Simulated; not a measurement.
TaO2 (slab)

```xyz
3
Lattice="2.8770 0.0000 0.0000 -1.4385 2.4916 0.0000 0.0000 0.0000 32.0000" Properties=species:S:1:pos:R:3 pbc="T T T"
Ta    0.0000    0.0000   16.0000
O     0.0000    1.6610   17.1264
O     1.4385    0.8305   14.8736
```

A point of a scan over the structure, not its minimum; not relaxed (largest force 1.9 eV/Å); computed without spin polarisation; PAW files of the earlier set (soft_1).

These are results of an electronic-structure code, DFT PBE+D3(BJ), scalar-relativistic, plane waves, PAW, not measurements.

In a PAW calculation such maps are meaningful between the atoms, not at the nuclei.

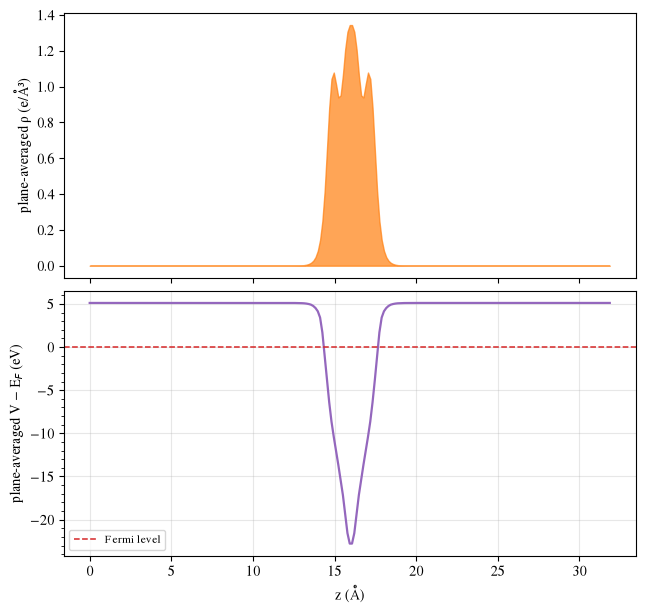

Figure 1. Plane average of the electrostatic potential (local pseudopotential plus Hartree) felt by an electron and of the valence pseudo-density across the slab.

How far below the vacuum level is the Fermi level?

Answer. The potential is flat in the vacuum, 5.11 eV above the Fermi level; this is the work function, the same on both faces.

What are the slab's thickness and the vacuum gap?

Answer. The outermost nuclei are 2.3 Å apart, in 3 atomic planes; the vacuum between periodic images is 29.7 Å wide.

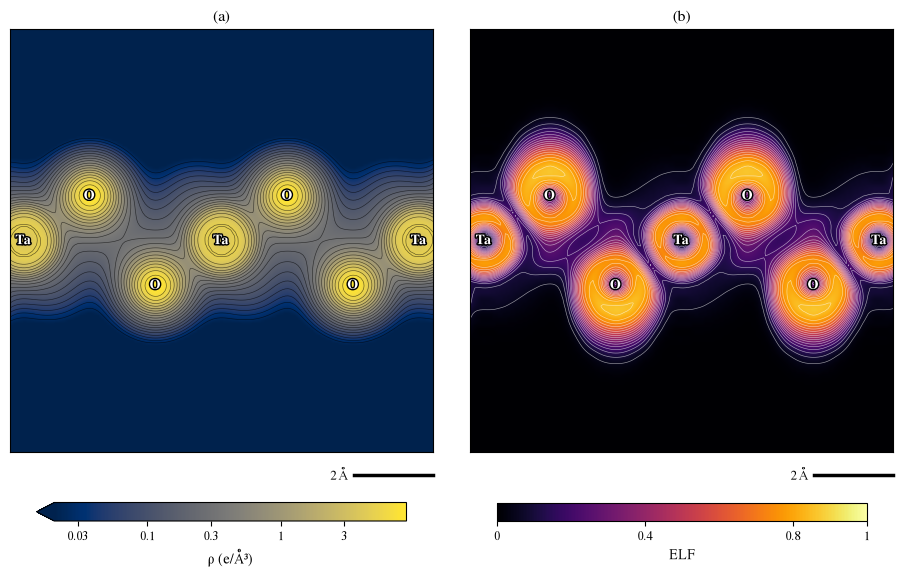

Figure 2. (a) valence electron density; (b) ELF on the (110) plane of the calculation cell, a cut from vacuum to vacuum.

Interpret the plot.

Answer. Atoms in the plane: Ta and O.
Ta–O (2.01 Å): the density is about 0.83 e/Å³ at the midpoint; the ELF peaks at about 0.80 in the valence shell of O, 0.6 Å from its nucleus, and drops to about 0.20 between the two atoms; no shared electron pair shows on this line.
The density dies away to nearly zero in the vacuum.
The features right at Ta lie inside the PAW spheres, where the map follows smoothed inner orbitals and isn't to be read closely.

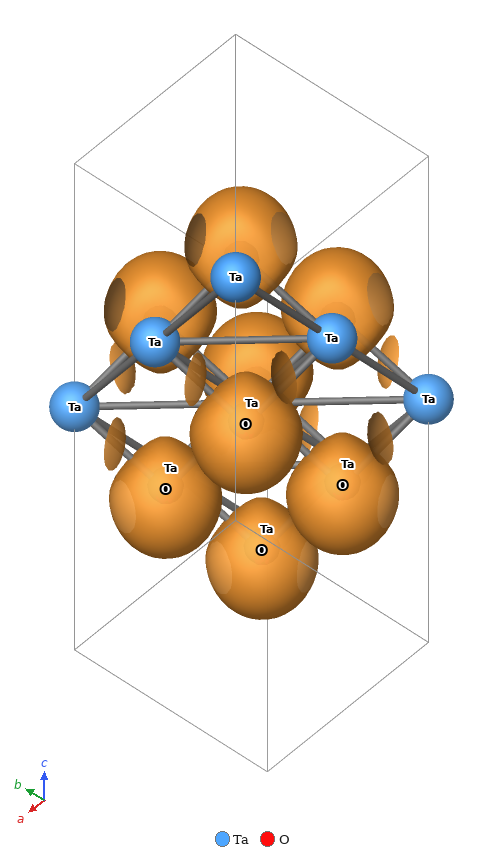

Figure 3. Isosurface of the ELF at 0.6 (orange), seen at an oblique angle. Only the valence region is drawn (cores and ρ < 0.01 e/Å³ removed). Sticks mark near contacts.

Describe the localisation domains.

Answer. At this value the surface marks out two regions wrapped around O (the valence shell of each), counted in one cell of 3 atoms. Counts are for one cell; the picture repeats the cell along the surface.


 Ta–Ta (2.88 Å): the ELF is about 0.15 at the midpoint; no localised pair shows between them.

Does the calculation make it a metal, or give it a gap?

Answer. It is gapless in this calculation (a metal or semimetal).

Time and hardware: the PBE+D3(BJ) single point behind this (3 atoms in its input) took 6.9 s (wall time) on one thread of Intel Xeon Platinum 8488C (Sapphire Rapids), with a peak memory of 0.51 GiB. The command was `dft run input.yaml --threads 1 --pin off --max-ram 3072MiB --backend cpu --events-out ev --progress --plain --runs-dir out`. The host was shared with other jobs. The program was a development build.
